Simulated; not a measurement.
# 3-layer 1T-VClI (AA) in a perpendicular field

What dipole does a perpendicular field induce in the 3-layer 1T-VClI (AA), and does the gap follow? A positive field points along +c.

Calculated with an electronic-structure code; plane-wave DFT, PBE-D3(BJ), built-in PAW, in the first sound run; inputs show where later runs differ.

## (1) Set-up

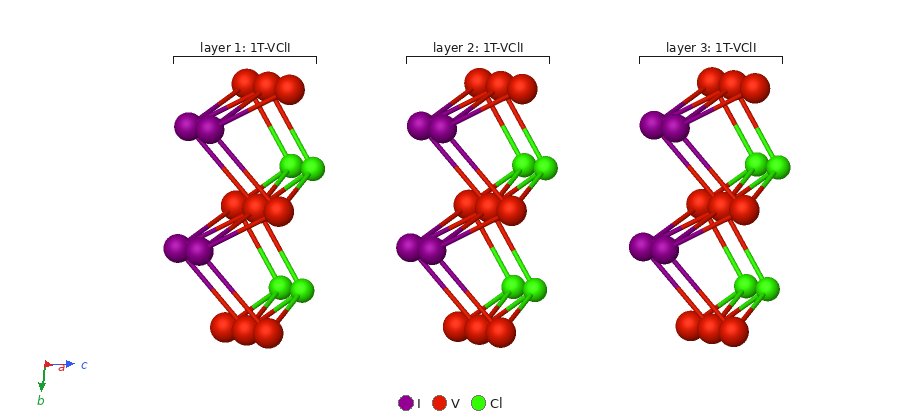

The starting structure, seen from the side, with the c axis across the page (iodine purple, vanadium red, chlorine green). 2×2×1 cells are drawn. Some periodic images of atoms are drawn too.

The cell holds 9 atoms: 3 I, 3 V and 3 Cl. Cell: a = 3.783 Å, b = 3.783 Å, c = 62.167 Å, α = 90.0°, β = 90.0°, γ = 120.0°. Regions: layer 1: 1T-VClI, 3 atoms (1 I, 1 V and 1 Cl); layer 2: 1T-VClI, 3 atoms (1 I, 1 V and 1 Cl); layer 3: 1T-VClI, 3 atoms (1 I, 1 V and 1 Cl). Vacuum lies along c.

As a file:

```cif
data_structure
_symmetry_space_group_name_H-M 'P 1'
_symmetry_Int_Tables_number 1
_cell_length_a 3.7826
_cell_length_b 3.7826
_cell_length_c 62.1667
_cell_angle_alpha 90.000
_cell_angle_beta 90.000
_cell_angle_gamma 120.000
_cell_volume 770.30
loop_
_atom_site_label
_atom_site_type_symbol
_atom_site_fract_x
_atom_site_fract_y
_atom_site_fract_z
_atom_site_occupancy
I1 I 0.66667 0.33333 0.37480 1
V2 V 0.00000 0.00000 0.40459 1
Cl3 Cl 0.33333 0.66667 0.42395 1
I4 I 0.66667 0.33333 0.47542 1
V5 V 0.00000 0.00000 0.50522 1
Cl6 Cl 0.33333 0.66667 0.52458 1
I7 I 0.66667 0.33333 0.57605 1
V8 V 0.00000 0.00000 0.60584 1
Cl9 Cl 0.33333 0.66667 0.62520 1
```

## (2) Relaxation

The starting cell is a guess, so the in-plane lattice and the atoms are relaxed first, with the slab cut off from its images along the normal.

input.yaml

```yaml
crystal:
  lattice:
    - [3.7825655, 0.0, 0.0]
    - [-1.89128275, 3.2757978145, 0.0]
    - [0.0, 0.0, 62.1667022897]
  atoms:
    - { symbol: I, position: [0.6666666667, 0.3333333333, 0.3747987128] }
    - { symbol: V, position: [0.0, 0.0, 0.4045915824], spin: 1.0 }
    - { symbol: Cl, position: [0.3333333333, 0.6666666667, 0.4239499034] }
    - { symbol: I, position: [0.6666666667, 0.3333333333, 0.4754244047] }
    - { symbol: V, position: [0.0, 0.0, 0.5052172743], spin: 1.0 }
    - { symbol: Cl, position: [0.3333333333, 0.6666666667, 0.5245755953] }
    - { symbol: I, position: [0.6666666667, 0.3333333333, 0.5760500966] }
    - { symbol: V, position: [0.0, 0.0, 0.6058429662], spin: 1.0 }
    - { symbol: Cl, position: [0.3333333333, 0.6666666667, 0.6252012872] }
  periodic: [true, true, false]
magnetization:
  spin_polarized: true
kpoints:
  mp_grid: { grid: [12, 12, 1] }
hamiltonian:
  xc: pbe
  dispersion: d3bj
scf:
  occupations: { method: fermi_dirac, width: 0.05 }
  convergence: { dr2_threshold: 1.0e-09 }
relax:
  f_tol: 0.004
  max_steps: 90
  cell: {}
output:
  write_potential: true
  write_density: true
  volumetric_format: npy
```

Command:

```
$ dft run input.yaml --threads 4 --pin off --max-ram 12288MiB --backend cpu --events-out ev --progress --plain --runs-dir out
```

Numbers of over 12 decimals in the logs are rounded to 6 here.

Output:

```text
Warning: relax.cell: scf.convergence.dr2_threshold = 1e-9 eV is looser than the 1.37687045388e-10 eV advised for a relaxation that steers and ends on the stress (1e-10 eV for each atom of the cell: 9, times the square of relax.cell.stress_2d_tol = 0.05 N/m over 25.6 Å (the atoms' height at the walk's start and 5 Å past either face), 1.956e-2 GPa, over a crystal's default 0.05). What an SCF threshold leaves in a stress goes as its square root, and in the free energy as the threshold itself, and one threshold admits the most on a small cell: [figures from the program's tests cut] Set scf.convergence.dr2_threshold to 1.37687045388e-10 eV or tighter. [rest of the remark cut]
Engine: dft, x86_64-unknown-linux-gnu
Pseudopotentials: kind: paw
Pseudopotential: I, paw, valence charge 17, recommended cutoff 420 eV (normal), I.paw
Pseudopotential: V, paw, valence charge 13, recommended cutoff 420 eV (normal), V.paw
Pseudopotential: Cl, paw, valence charge 7, recommended cutoff 420 eV (normal), Cl.paw
Functional definition: PBE
  parameter kappa = 0.804
  parameter beta = 0.066725
  exchange = pbe_x(kappa = kappa, mu = beta*pi^2/3)
  correlation = pbe_c(beta = beta)
Crystal: 9 atoms, lattice volume = 770.303 Å³
Basis set: ecut = 420 eV, 15075 PW (Γ), exchange–correlation on 54×54×864 points (8 copies of the dense FFT grid, shifted against one another)
Bands: 69, of which v1, the nominal top of the filled ones, is band 56 counted from 1 (55 counted from 0)
Symmetry: 6 space group operations
Space group: P3m1 (ITA 156), of the structure as read, at distance tolerance 9.2e-5 Å
Magnetic group: BNS 156.49 (UNI 1279), of the structure as read, at distance tolerance 9.2e-5 Å
k-points: 19 of 144 (time reversal used)
Non-local potential: I, projectors of the file, l = 0: 2, l = 1: 2, l = 2: 2, l = 3: 2
Non-local potential: V, projectors of the file, l = 0: 3, l = 1: 2, l = 2: 3, l = 3: 1
Non-local potential: Cl, projectors of the file, l = 0: 2, l = 1: 2, l = 2: 2
PAW form: soft (Blöchl's): semilocal exchange-correlation on the pseudo side does not see the compensation charge
PAW one-centre angular grid: I, 590 points (default); XC on 64 Gauss nodes
PAW one-centre angular grid: V, 590 points (default); XC on 64 Gauss nodes
PAW one-centre angular grid: Cl, 110 points (default); XC on 64 Gauss nodes
Initial density: superposition of atomic densities (neutral atoms: chi_scale 0, normalization atom)
Starting moments: Σ|m| = 3 μB on 3 of 9 sites
Initial wavefunctions: pseudopotential atomic-orbital guess
Functional: x = pbe(κ = 0.804, μ = 0.219515), c = pbe(β = 0.066725)
iter 1 solved again at ethr=2.17e-3 eV; its pass at ethr=3.10e-3 eV (dr2=2.41e0 eV) is discarded
SCF iter   1: F=—  HF=-34519.203526 eV  |F-HF|=—  |Δ(HF+E_count)|=         —  Δρ=1.35e-2 (↑1.35e-2 ↓6.73e-3)  dr2=2.43e0  dr2_m=2.91e-1  M=3.853 μB ∫|m|=3.874 μB  β_m=0.30  ethr=2.17e-3  ⟨swp⟩=1.5  Hψ=19560  notcnv=0
Mixer restart at iter 1: flushing history
preconditioner: auto → LDOS  [metal: Δε(μ)=0.002 eV  Ē_g=8.061 eV  σ=0.050 eV  W_gap=0.01  n_scr=92 (ndim 8)  ℏωp=10.1 eV  f_vac=0.691  D(μ)=21.15/eV (n_scr^D=182)]
spin=Collinear: LDOS preconditioning applied to the charge; magnetization (m = ρ↑ − ρ↓) channel mixes plain (no charge-response kernel on spin).
SCF iter   2: F=—  HF=-34520.078390 eV  |F-HF|=—  |Δ(HF+E_count)|=   8.75e-1  Δρ=1.05e-2 (↑1.05e-2 ↓6.42e-3)  dr2=8.65e-1  dr2_m=3.05e-1  M=4.308 μB ∫|m|=4.323 μB  β_m=0.61  ethr=2.17e-3  ⟨swp⟩=3.3  Hψ=3802  notcnv=0
SCF iter   3: F=—  HF=-34521.280808 eV  |F-HF|=—  |Δ(HF+E_count)|=    1.20e0  Δρ=1.02e-2 (↑9.94e-3 ↓1.02e-2)  dr2=5.79e-2  dr2_m=7.09e-1  M=6.455 μB ∫|m|=6.473 μB  β_m=0.80  ethr=7.79e-4  ⟨swp⟩=5.1  Hψ=6089  notcnv=0  defer=4
SCF iter   4: F=—  HF=-34524.308543 eV  |F-HF|=—  |Δ(HF+E_count)|=         —  Δρ=2.01e-2 (↑2.01e-2 ↓1.80e-2)  dr2=7.66e-2  dr2_m=2.55e0  M=9.000 μB ∫|m|=9.119 μB  β_m=1.00  ethr=5.21e-5  ⟨swp⟩=3.0  Hψ=6346  notcnv=0  defer=10  κ⁻¹=7.1e-3(r=2)
SCF iter   5: F=—  HF=-34524.238785 eV  |F-HF|=—  |Δ(HF+E_count)|=   6.98e-2  Δρ=2.22e-2 (↑2.22e-2 ↓1.68e-2)  dr2=7.45e-1  dr2_m=2.63e0  M=9.000 μB ∫|m|=9.247 μB  β_m=0.80  ethr=4.50e-5  ⟨swp⟩=5.7  Hψ=8376  notcnv=0  defer=107
SCF iter   6: F=—  HF=-34523.879810 eV  |F-HF|=—  |Δ(HF+E_count)|=   3.59e-1  Δρ=6.38e-3 (↑5.76e-3 ↓6.38e-3)  dr2=9.68e-1  dr2_m=2.12e-1  M=9.000 μB ∫|m|=9.351 μB  β_m=0.87  ethr=4.50e-5  ⟨swp⟩=6.3  Hψ=8930  notcnv=0  defer=145
SCF iter   7: F=—  HF=-34524.154387 eV  |F-HF|=—  |Δ(HF+E_count)|=   2.75e-1  Δρ=4.59e-3 (↑4.59e-3 ↓4.18e-3)  dr2=2.49e0  dr2_m=2.07e-2  M=9.000 μB ∫|m|=9.383 μB  β_m=0.65  ethr=4.50e-5  ⟨swp⟩=7.7  Hψ=8950  notcnv=0  defer=154
SCF iter   8: F=—  HF=-34523.764501 eV  |F-HF|=—  |Δ(HF+E_count)|=   3.90e-1  Δρ=2.18e-3 (↑1.87e-3 ↓2.18e-3)  dr2=2.71e-1  dr2_m=8.14e-3  M=9.000 μB ∫|m|=9.382 μB  β_m=0.50  ethr=4.50e-5  ⟨swp⟩=6.1  Hψ=7646  notcnv=0  defer=176
SCF iter   9: F=—  HF=-34523.701830 eV  |F-HF|=—  |Δ(HF+E_count)|=   6.27e-2  Δρ=5.01e-4 (↑3.99e-4 ↓5.01e-4)  dr2=1.20e-2  dr2_m=5.88e-4  M=9.000 μB ∫|m|=9.380 μB  β_m=0.50  ethr=4.50e-5  ⟨swp⟩=4.3  Hψ=6606  notcnv=0  defer=176
SCF iter  10: F=—  HF=-34523.698654 eV  |F-HF|=—  |Δ(HF+E_count)|=   3.18e-3  Δρ=1.50e-4 (↑1.42e-4 ↓1.50e-4)  dr2=1.32e-3  dr2_m=1.06e-4  M=9.000 μB ∫|m|=9.381 μB  β_m=0.68  ethr=1.08e-5  ⟨swp⟩=3.0  Hψ=4626  notcnv=0  defer=178
SCF iter  11: F=—  HF=-34523.698813 eV  |F-HF|=—  |Δ(HF+E_count)|=   1.59e-4  Δρ=6.93e-5 (↑6.93e-5 ↓6.70e-5)  dr2=1.31e-3  dr2_m=1.22e-5  M=9.000 μB ∫|m|=9.386 μB  β_m=0.57  ethr=1.19e-6  ⟨swp⟩=2.9  Hψ=4654  notcnv=0  defer=178
SCF iter  12: F=—  HF=-34523.698729 eV  |F-HF|=—  |Δ(HF+E_count)|=   8.41e-5  Δρ=5.58e-5 (↑5.58e-5 ↓4.58e-5)  dr2=8.36e-4  dr2_m=8.99e-6  M=9.000 μB ∫|m|=9.388 μB  β_m=0.50  ethr=1.18e-6  ⟨swp⟩=2.5  Hψ=3547  notcnv=0  defer=177
SCF iter  13: F=—  HF=-34523.698653 eV  |F-HF|=—  |Δ(HF+E_count)|=   7.57e-5  Δρ=3.53e-5 (↑3.46e-5 ↓3.53e-5)  dr2=3.47e-4  dr2_m=4.39e-6  M=9.000 μB ∫|m|=9.388 μB  β_m=0.59  ethr=7.53e-7  ⟨swp⟩=2.7  Hψ=3614  notcnv=0  defer=177
SCF iter  14: F=—  HF=-34523.698601 eV  |F-HF|=—  |Δ(HF+E_count)|=   5.17e-5  Δρ=4.36e-5 (↑4.36e-5 ↓2.93e-5)  dr2=1.44e-4  dr2_m=5.91e-6  M=9.000 μB ∫|m|=9.389 μB  β_m=0.56  ethr=3.13e-7  ⟨swp⟩=2.6  Hψ=3790  notcnv=0  defer=178
SCF iter  15: F=—  HF=-34523.698589 eV  |F-HF|=—  |Δ(HF+E_count)|=   1.22e-5  Δρ=1.94e-5 (↑1.94e-5 ↓1.45e-5)  dr2=6.01e-6  dr2_m=1.68e-6  M=9.000 μB ∫|m|=9.388 μB  β_m=0.55  ethr=1.30e-7  ⟨swp⟩=2.6  Hψ=3581  notcnv=0  defer=178
[...]
SCF iter   7: F=—  HF=-34523.853475 eV  |F-HF|=—  |Δ(HF+E_count)|=   2.95e-6  Δρ=2.94e-7 (↑2.94e-7 ↓2.44e-7)  dr2=4.24e-9  dr2_m=1.83e-10  M=9.000 μB ∫|m|=9.447 μB  β_m=0.59  ethr=1.56e-11  ⟨swp⟩=4.2  Hψ=6263  notcnv=0  defer=13
SCF iter   8: F=—  HF=-34523.853476 eV  |F-HF|=—  |Δ(HF+E_count)|=   3.53e-7  Δρ=1.61e-7 (↑1.61e-7 ↓1.49e-7)  dr2=1.35e-9  dr2_m=6.36e-11  M=9.000 μB ∫|m|=9.447 μB  β_m=0.79  ethr=3.82e-12  ⟨swp⟩=2.8  Hψ=3971  notcnv=0  defer=14
iter 9 met the thresholds in force, and the SCF goes on: an eigenvalue changes by 0.91 meV, over its tolerance of 0.05 meV (output.eigenvalues, Limitations)
SCF iter   9: F=-34523.853476 eV  HF=-34523.853476 eV  |F-HF|=1.99e-9  |Δ(HF+E_count)|=   1.20e-8  Δρ=1.01e-7 (↑1.01e-7 ↓4.81e-8)  dr2=3.90e-10  dr2_m=8.36e-12  M=9.000 μB ∫|m|=9.447 μB  β_m=0.69  ethr=1.00e-12  ⟨swp⟩=18.4  Hψ=17935  notcnv=0
iter 10 met the thresholds in force, and the SCF goes on: an eigenvalue changes by 0.46 meV, over its tolerance of 0.05 meV (output.eigenvalues, Limitations)
SCF iter  10: F=-34523.853476 eV  HF=-34523.853476 eV  |F-HF|=2.42e-8  |Δ(HF+E_count)|=   2.30e-8  Δρ=2.53e-8 (↑2.53e-8 ↓1.82e-8)  dr2=3.16e-11  dr2_m=4.72e-13  M=9.000 μB ∫|m|=9.447 μB  β_m=1.00  ethr=1.00e-12  ⟨swp⟩=8.2  Hψ=13775  notcnv=0
Mixer restart at iter 10: flushing history
iter 11 met the thresholds in force, and the SCF goes on: an eigenvalue changes by 0.15 meV, over its tolerance of 0.06 meV (output.eigenvalues, Limitations)
SCF iter  11: F=-34523.853476 eV  HF=-34523.853476 eV  |F-HF|=9.39e-10  |Δ(HF+E_count)|=   2.39e-8  Δρ=5.34e-8 (↑5.34e-8 ↓3.35e-8)  dr2=4.78e-10  dr2_m=1.72e-12  M=9.000 μB ∫|m|=9.447 μB  β_m=1.00  ethr=1.00e-12  ⟨swp⟩=8.1  Hψ=14168  notcnv=0  κ⁻¹=1.0e0(r=1)
SCF iter  12: F=-34523.853476 eV  HF=-34523.853476 eV  |F-HF|=8.73e-10  |Δ(HF+E_count)|=  8.59e-10  Δρ=4.09e-8 (↑4.09e-8 ↓7.75e-9)  dr2=2.87e-10  dr2_m=2.65e-12  M=9.000 μB ∫|m|=9.447 μB  ethr=1.00e-12  ⟨swp⟩=6.9  Hψ=13086  notcnv=0
SCF 7 converged in 12 iterations: F = -34523.853476 eV  dr2 = 2.87e-10
relax step   7: F+E_penalty+E_count = -34523.85347565 eV  Δ(F+E_penalty+E_count) = -1.044e-3 eV  max|allowed force component| = 3.468e-3 eV/Å  Δτ_max = 0.0000 Å  P = +0.021 N/m  Ω = 793.024 Å³  fix = [c, alpha, beta]  reactions: c +0.000 N/m  stress off target by 2.06e-2 N/m on what of the cell is left free  SCF on the basis re-selected at this cell (its energy is not comparable with the rows above)  (12 SCF iters)
basis re-selected at this cell: Δ(F+E_penalty+E_count) = -1.044e-3 eV, ΔP = +0.002 N/m vs the last step (what re-selecting the basis moved, of the pressure what is left beyond the Pulay correction that the steps carried, after the strain that the cell walked since its last selection, with what the two solves' SCF thresholds leave and, on support functions, any second-order correction that the steps lacked; it is no m [...]
WARN: The output density's exchange-correlation potential varies sharply where the density is thin. Do not read a vacuum level from v_tot or v_xc, or from such a field of the output density. On a cell that repeats whose density bears no net charge and no dipole along the vacuum's axis use v_es (v_loc + v_h of the components); under efield.dipole_correction with no amplitude use v_es + v_field, which holds any externa [...]
an SCF from ferrimagnetic starting moments (0.00, -2.70, 0.00, 0.00, 2.69, 0.00, 0.00, 2.69, 0.00 Bohr magnetons, atom by atom) was not made, so that it is not known whether that order lies lower: the deck asks for what bars it, or types moments that do (magnetization.spin_polarized, in the input reference, names some of the keys), or the run goes by scf.lower_state_search: light, the default, which as a rule tries one only behind a close that has lost an order of both signs, or on which an open d or half-filled 4f shell of a PAW file has lost a moment that was set nearer to Hund's than to what is left; [rest of the remark cut]
SCF converged after 12 iterations
an eigenvalue changed by more than its tolerance at an iteration that met the thresholds in force, so the SCF went on 3 times, its first undamped step at iteration 10: the last check found none over its tolerance
Magnetization: 8.9999 μB (59.9999 up, 51.0001 down)
Absolute magnetization: 9.4492 μB (∫|ρ↑−ρ↓|, with the PAW one-centre terms)
Spin contamination: 0.0598 ħ² per cell (⟨S²⟩ above its minimum at these occupations)
Per-site moments (μB) at R_I (Å): [(-0.029895, 1.149800), (2.476870, 1.043759), (0.005476, 1.043759), (-0.030213, 1.146539), (2.472323, 1.044290), (0.00554456, 1.044290), (-0.031025, 1.146711), (2.474306, 1.047233), (0.00500289, 1.047233)]
Free energy (F): -34523.853476 eV
Harris-Foulkes:  -34523.853476 eV  (|F-HF|=8.73e-10)
Internal energy: -34523.849116 eV  (E = F + TS)
E sigma→0 (E₀):  -34523.851296 eV
Entropy (-TS):   -0.004360 eV (-0.484 meV/atom)
Fermi energy:    -3.878665 eV
--- Per-component energies (eV) ---
  E_band       = -3258.960616
  E_kinetic    = 2055.839839
  E_local      = -854361.707088  (includes V_loc(G=0)·N_el)
  E_nonlocal   = -301.224699
  E_hartree    = 426222.605465
  E_xc         = -1091.854206
  E_vxc        = -1241.140540  (∫ρ·V_xc dr)
  E_paw        = -19780.319387  (= ΣΔE_a)
  E_vpaw       = -1855.940812  (= ΣTr[D̂ρ^β])
  E_aug_tail   = 0.001053  (compensation charges beyond the density's cutoff)
  E_ewald      = 412735.471000
  E_disp       = -2.661095  (pairwise vdW)
  E_smearing   = -0.004360  (= −TS)
  E_closure    = -0.000000  (closes the sum)
  Σ components = -34523.853476   (vs F -34523.853476, Δ=0.00e0)
--- Forces (eV/Å), atoms counted from 1 ---
  atom   1  I      0.00000000     0.00000000     0.00055410
  atom   2  V     -0.00000000    -0.00000000     0.00186238
  atom   3  Cl     0.00000000     0.00000000    -0.00346828
  atom   4  I      0.00000000     0.00000000     0.00233120
  atom   5  V      0.00000000     0.00000000     0.00097657
  atom   6  Cl     0.00000000     0.00000000    -0.00131835
  atom   7  I      0.00000000     0.00000000    -0.00124707
  atom   8  V      0.00000000    -0.00000000     0.00019489
  atom   9  Cl     0.00000000    -0.00000000     0.00011584
  max |Σ_I F_I| component: 1.28e-6 eV/Å
--- 2D stress c σ (N/m, compression-positive) ---
        0.020567      -0.000000      -0.000000
       -0.000000       0.020567      -0.000000
       -0.000000      -0.000000       0.000000
  P = ½ c Tr σ = 0.0206 N/m
--- Band table (eV; the first three rows and the last of 38) ---
  k-point 0 ↑: bands = [... 52 lower, -5.5423, -5.2073, -5.1419, -5.1419, -4.8011, -4.7172, -4.7172, -4.3921, ... 9 higher]
  k-point 1 ↑: bands = [... 52 lower, -5.4458, -5.1272, -5.1072, -5.0456, -4.7158, -4.6859, -4.6217, -4.3062, ... 9 higher]
  k-point 2 ↑: bands = [... 52 lower, -5.2653, -5.1445, -4.9948, -4.8647, -4.7221, -4.5802, -4.4423, -4.1707, ... 9 higher]
  k-point 18 ↓: bands = [... 52 lower, -2.5955, -2.5388, -2.2511, -2.2088, -2.2023, -2.0394, -1.8354, -1.7792, ... 9 higher]
  the weakly bound empty levels are not read free of the cell's end (no_gap_told)
--- Relaxed structure (6 steps of the walk, 6 accepted, 1 SCFs on fresh bases) ---
  F+E_penalty+E_count = -34523.85347565 eV   max|allowed force component| = 3.468e-3 eV/Å   (the final SCF, on the basis selected at the relaxed cell)
  cell:  # Å, volume = 793.0237 Å³
    - [3.837946, 0, 0]
    - [-1.918973, 3.323759, 0]
    - [0, 0, 62.1667022897]
  atoms:
    - { symbol: I, position: [0.666667, 0.333333, 0.379286] }
    - { symbol: V, position: [3.458932634970432e-18, 0, 0.406487] }
    - { symbol: Cl, position: [0.333333, 0.666667, 0.426140] }
    - { symbol: I, position: [0.666667, 0.333333, 0.477137] }
    - { symbol: V, position: [-1.986056769232923e-18, 0, 0.504129] }
    - { symbol: Cl, position: [0.333333, 0.666667, 0.523824] }
    - { symbol: I, position: [0.666667, 0.333333, 0.574904] }
    - { symbol: V, position: [-7.181897027855146e-18, 0, 0.601907] }
    - { symbol: Cl, position: [0.333333, 0.666667, 0.621838] }
```

It took 7.7 min on 4 threads of Intel Xeon Platinum 8488C (Sapphire Rapids), shared host; peak memory 2.6 GiB; 30 min of CPU time.

Relaxation path:

```tsv
step	energy less that of the first step (eV)	largest force component (eV/Å)	volume (Å³)
1	0.0000	0.6977	770.30
2	-0.1013	0.3715	789.62
3	-0.1515	0.0722	793.75
4	-0.1536	0.0283	792.68
5	-0.1538	0.0167	792.94
6	-0.1538	0.0034	793.02
7*	-0.1549	0.0035	793.02
```

Relaxation steps marked * repeat the geometry before them on a plane-wave basis chosen anew for their cell, so energy and pressure can jump there.

The run keeps the 6 symmetry operations that it works with, so distortions that break them were not tested.

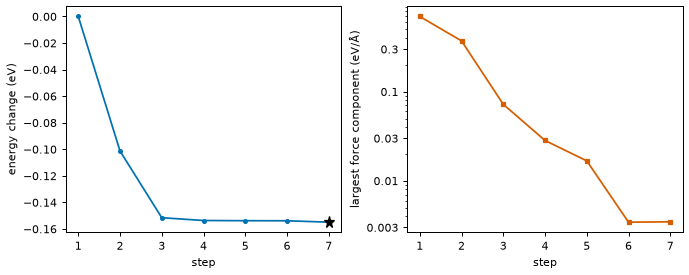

Energy and largest force along the relaxation. Stars mark steps on a basis chosen anew.

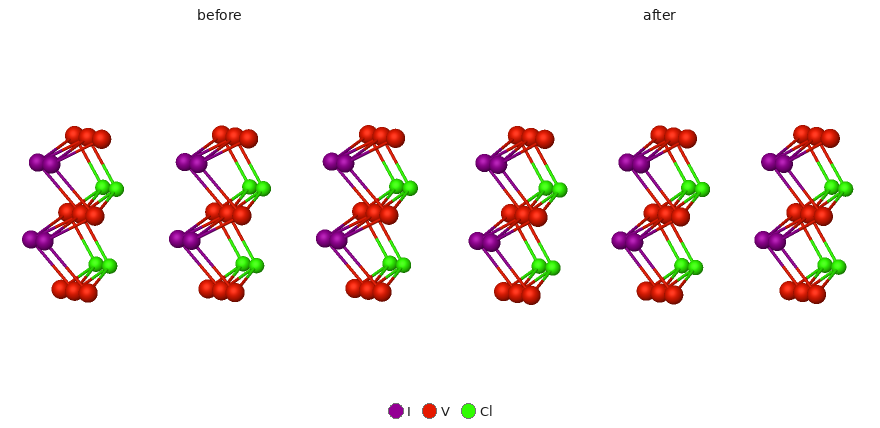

The structure before and after the relaxation, drawn at the same scale.

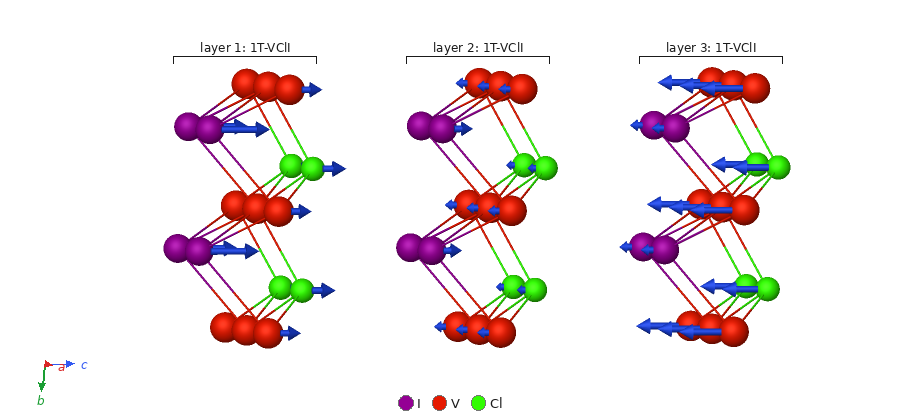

Displacements in the relaxation, exaggerated, measured against the changing cell; the longest in the cell stands for 0.28 Å. 2×2×1 cells are drawn. Some periodic images of atoms are drawn too.

```tsv
cell as run	before	after	change
a (Å)	3.783	3.838	+1.5 %
b (Å)	3.783	3.838	+1.5 %
```

The atoms that moved most (Å, along periodic axes as changes of fractional coordinates times the final cell, across vacuum about the mean position):

```tsv
atom	dx	dy	dz	length
I1	0.000	0.000	0.279	0.279
V8	0.000	0.000	-0.245	0.245
Cl9	0.000	0.000	-0.209	0.209
Cl3	0.000	0.000	0.136	0.136
V2	0.000	0.000	0.118	0.118
I4	0.000	0.000	0.106	0.106
I7	0.000	0.000	-0.071	0.071
V5	0.000	0.000	-0.068	0.068
```

Numbers from this step:

* energy at zero smearing: -34523.8513 eV
* total moment: 9.000 μB

Site moment by atom:

```tsv
atom	site moment (μB)
I1	-0.03
V2	2.48
Cl3	0.01
I4	-0.03
V5	2.47
Cl6	0.01
I7	-0.03
V8	2.47
Cl9	0.01
```

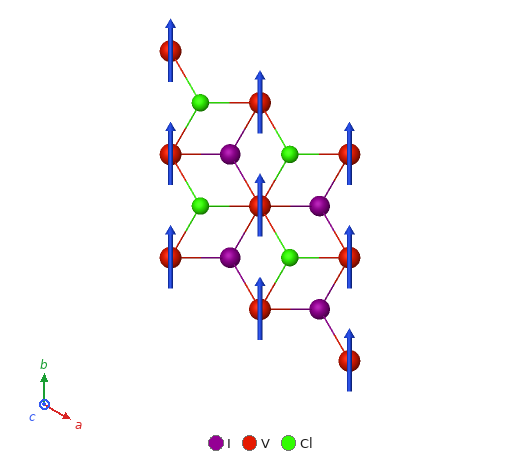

Site moment as arrows, the longest 2.48 μB. Up and down stand for the sign. Arrows give size and sign along the axis of quantisation, drawn up and down the page. 2×2×1 cells are drawn. Some periodic images of atoms are drawn too.

The lattice constant a goes from 3.783 to 3.838 Å.

[end of part 1 of 4]

[Logs are printed without paths, hosts, clocks, repeated set-up lines and the standing remarks that a program may print on its own settings, such as how far it seeks lower states.]

[Hosts, paths, dates, database ids (printed as entryN), source tags and the programs' standing remarks are cut or masked in the printed files.]

[Maps of the electrostatic potential energy from the program leave out the sawtooth potential of an applied field or a dipole correction, so their vacuum need not be flat; planar profiles and work functions include it.]
